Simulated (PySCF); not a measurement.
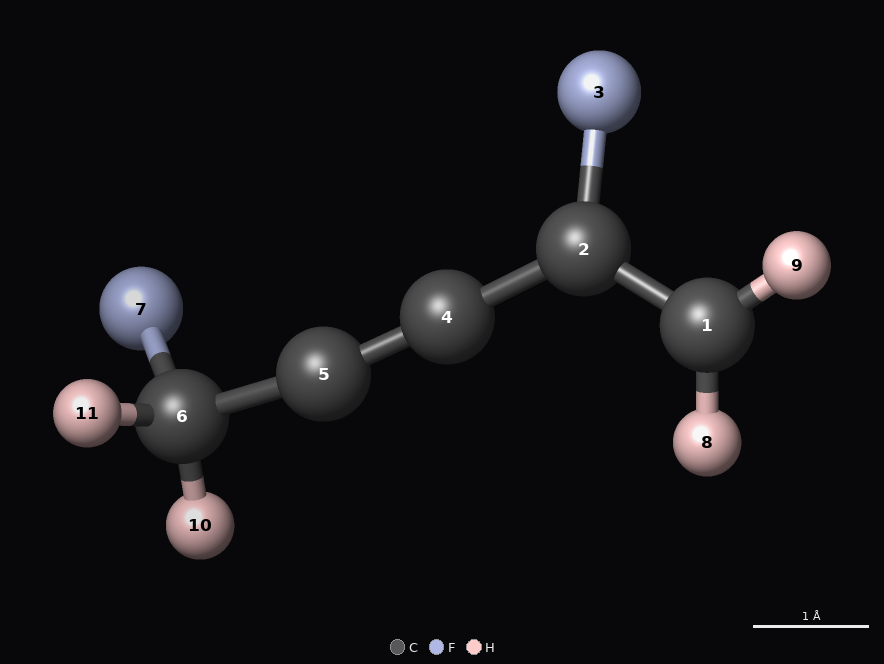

Orthographic view with a scale bar. Geometry: a frame of a GFN2-xTB molecular-dynamics simulation, not a minimum.

Write Cartesian coordinates in Å in the frame of the picture: x to the right, y up, z towards the viewer, origin at the mean of the atomic positions.

```xyz
11
C5H4F2
C    2.40   0.12   0.98
C    1.31   0.79   0.56
F    1.45   2.16   0.31
C    0.12   0.19   0.12
C   -0.97  -0.31  -0.14
C   -2.21  -0.68  -0.80
F   -2.57   0.27  -1.79
H    2.40  -0.91   0.73
H    3.18   0.65   1.29
H   -2.05  -1.64  -1.20
H   -3.04  -0.65  -0.07
```

Time and hardware: the PBE0/pcSseg-1 NMR shielding run behind this (11 atoms in its input) took 30 s of wall time on one thread (processor not recorded).
